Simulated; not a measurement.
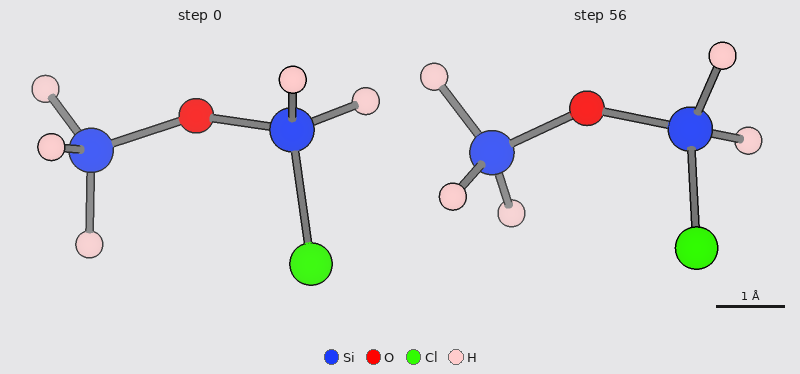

The structure of Si₂H₅OCl before (left) and after (right) a constrained relaxation, at one scale.

The picture is a ball-and-stick view, seen from a free direction.

Level of theory: RKS PBE0-D4/def2-TZVP. (held fixed: the distance between atoms 1 (Si) and 5 (H), counting from 1; force threshold 0.005 eV/Å; at most 200 steps)

Q: Summarise the run.

A: Over 51 accepted moves (56 points after the start) the energy falls by 0.76 kJ/mol. Largest force component: 0.14 eV/Å at the start, 0.0043 eV/Å at the end. The line search rejected the trial steps at points 6, 9, 31, 37, 38 of the run, counted from 0. The forces were under the threshold at step 14 (counted from 0), but the run went on from there. An H atom moves most after the best rigid fit: 0.88 Å. Largest moves by element: H 0.88 Å, Cl 0.73 Å, O 0.41 Å, Si 0.05 Å. Among the contacts that change: H–Si 1.483 → 1.488 Å, O–Si 1.643 → 1.647 Å. Among other motions, groups turn about O–Si by about 75°. The run took about 4 core-minutes on a shared host.
